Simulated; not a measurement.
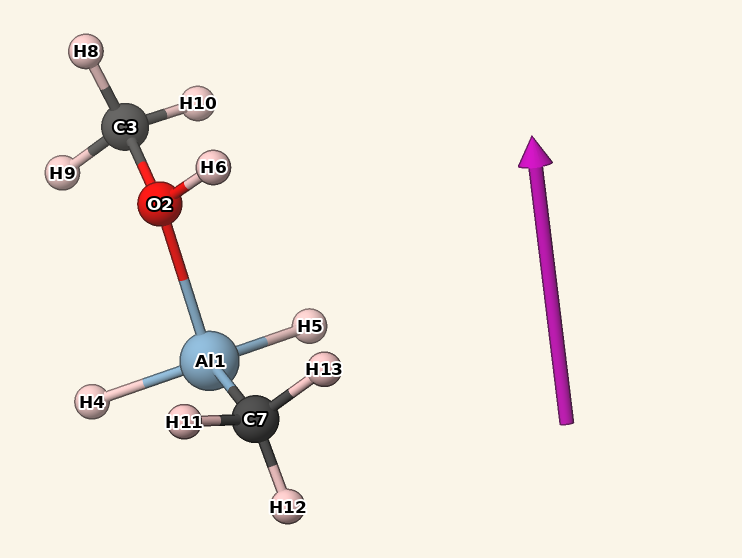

The arrow beside the molecule shows the direction of the dipole moment, from the negative to the positive end (its length means nothing). The computed structure is the end point of a PBE0-D4/def2-TZVP optimisation. Properties computed with RKS PBE0-D4/def2-TZVP.

Estimate the dipole moment.

4.75 D; it points from the side of H12 to the side of H8 (the outermost atoms at the two ends).

Run time: a run of the PBE0-D4/def2-TZVP calculation behind this (13 atoms in its input) took 86 s (wall time) on 4 threads of Arm Neoverse N1. The host was shared with other jobs. The program was a development build.
